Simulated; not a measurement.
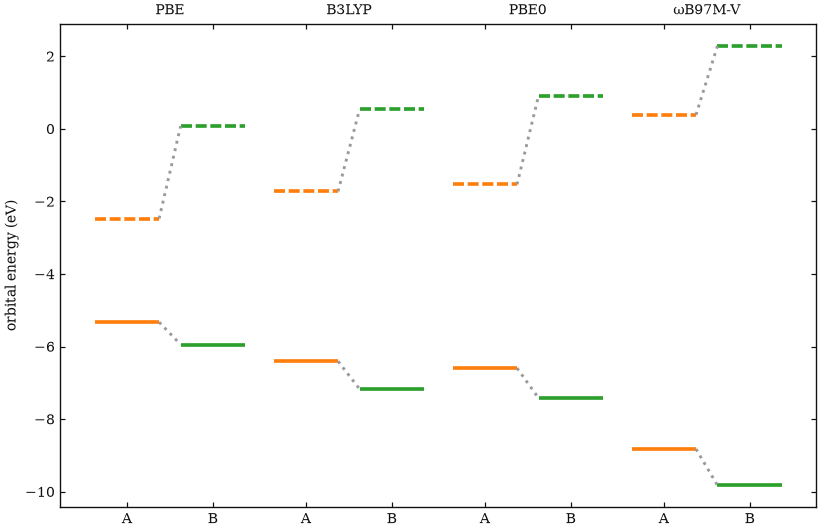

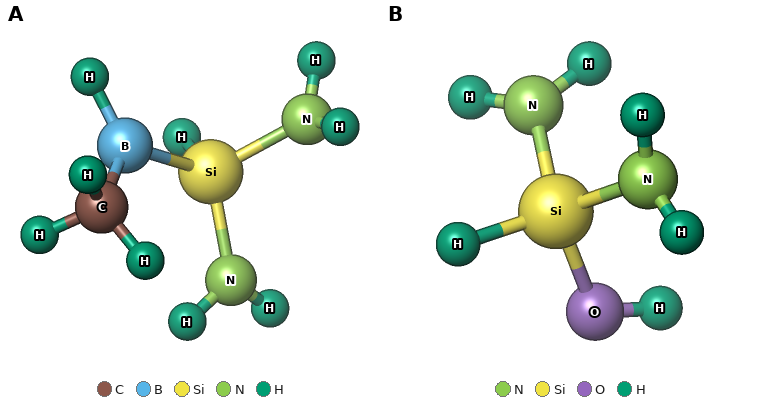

One change: A, CH₉BN₂Si (SMILES CB[SiH](N)N), becomes B, SiN₂H₆O (SMILES N[SiH](N)O). CH₄B (bound through B) on Si is replaced by OH. HOMO (solid) and LUMO (dashed) computed in def2-TZVPP at PBE0-D4/def2-TZVP geometries, both minima by their frequencies, gas phase. Empty levels above zero depend strongly on the basis.

What does the change do to HOMO and LUMO?

PBE: the HOMO falls by 0.62 eV, the LUMO rises by 2.55 eV, and the separation goes from 2.86 to 6.02 eV. B3LYP: the HOMO falls by 0.76 eV, the LUMO rises by 2.26 eV, and the separation goes from 4.68 to 7.71 eV. PBE0: the HOMO falls by 0.83 eV, the LUMO rises by 2.44 eV, and the separation goes from 5.06 to 8.33 eV. ωB97M-V: the HOMO falls by 1.00 eV, the LUMO rises by 1.90 eV, and the separation goes from 9.21 to 12.11 eV.

Do the functionals agree on the effect?

They agree on the direction for both levels; the HOMO shift lies between −1.00 and −0.62 eV and the LUMO shift between 1.90 and 2.55 eV, while the separations themselves differ by up to 6.4 eV between functionals.

Note: one conformer of each flexible molecule.
